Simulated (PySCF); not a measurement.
Run report: CHN, geometry relaxation

- system: CHN (hydrogen cyanide)
- method: PBE0-D3(BJ)/ma-def2-SVP geometry optimisation, gas phase (PySCF 2.14.0)

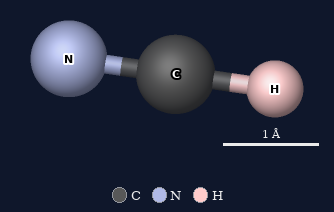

**Figure 1.** The structure as given in the input (ball-and-stick view, seen at an oblique angle).

Input file
```
{"job": {"xc": "PBE0", "basis": "ma-def2-SVP", "d3": "d3bj", "grid": 1, "kind": "geom"}, "charge": 0, "multiplicity": 1}
C     -0.018772    -0.002262    -0.008037
N      1.118531     0.022113    -0.021687
H     -1.076797    -0.024927     0.004618
```

The first line tells a small driver script what to run in PySCF; the rest is the geometry in Å.

Machine: 1 CPU thread, shared host.

Command:
```bash
OMP_NUM_THREADS=1 python <driver script> task.json out
```

Log
```
step   0  E = -93.24023591  max force = 0.042200
step   1  E = -93.24120864  max force = 0.002441
step   2  E = -93.24121190  max force = 0.000297
optimisation converged
```

Trajectory as extended XYZ (Å, eV, eV/Å), 3 frames, from step=0 to step=2
```
3
Properties=species:S:1:pos:R:3:forces:R:3 step=0 energy=-2537.19605
C    -0.0188   -0.0023   -0.0080   -1.2851  -0.0280   0.0156
N     1.1185    0.0221   -0.0217    2.1700   0.0471  -0.0264
H    -1.0768   -0.0249    0.0046   -0.8849  -0.0191   0.0107
3
Properties=species:S:1:pos:R:3:forces:R:3 step=1 energy=-2537.22252
C    -0.0162   -0.0022   -0.0081   -0.1255  -0.0031   0.0017
N     1.1369    0.0228   -0.0221    0.0417   0.0015  -0.0008
H    -1.0980   -0.0256    0.0050    0.0838   0.0016  -0.0009
3
Properties=species:S:1:pos:R:3:forces:R:3 step=2 energy=-2537.22261
C    -0.0171   -0.0022   -0.0080    0.0153   0.0000   0.0000
N     1.1364    0.0231   -0.0222   -0.0115   0.0002  -0.0002
H    -1.0967   -0.0259    0.0052   -0.0038  -0.0003   0.0002
```

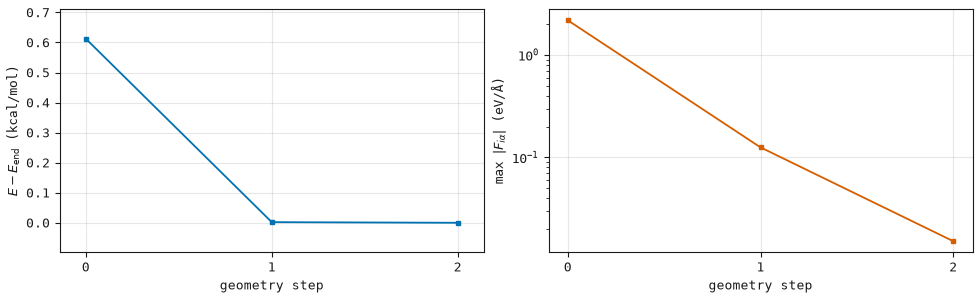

**Figure 2.** Progress of the relaxation, step by step (steps are counted from 0).

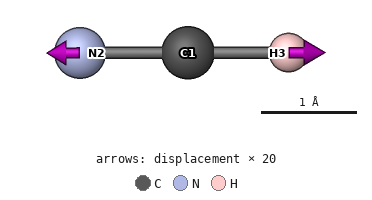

**Figure 3.** The starting structure with the displacements as pink arrows, magnified 20 times (ball-and-stick view, seen on its broad side). The two geometries are laid on each other by the best rigid fit. The energy falls by 0.61 kcal/mol in 2 geometry steps. Largest force component: 2.2 eV/Å at the start, 0.015 eV/Å at the end. The atom that moves furthest after the best rigid fit is H3 (0.020 Å). By element the largest moves are H 0.020 Å, N 0.018 Å, C 0.002 Å. Among the contacts that change: C1–H3 1.058 → 1.080 Å, C1–N2 1.138 → 1.154 Å. (Atoms are counted from 1 in the order of the input.)

Results in brief

| quantity | value |
| --- | --- |
| outcome | converged |
| total energy | −93.241212 hartree |
| dipole moment | 3.08 D |
| point group | Cinfv |
| wall time | 0.91 s |
| peak memory | 0.25 GiB |

Hardware used: one thread of Arm Neoverse V2. The machine was shared with other jobs.
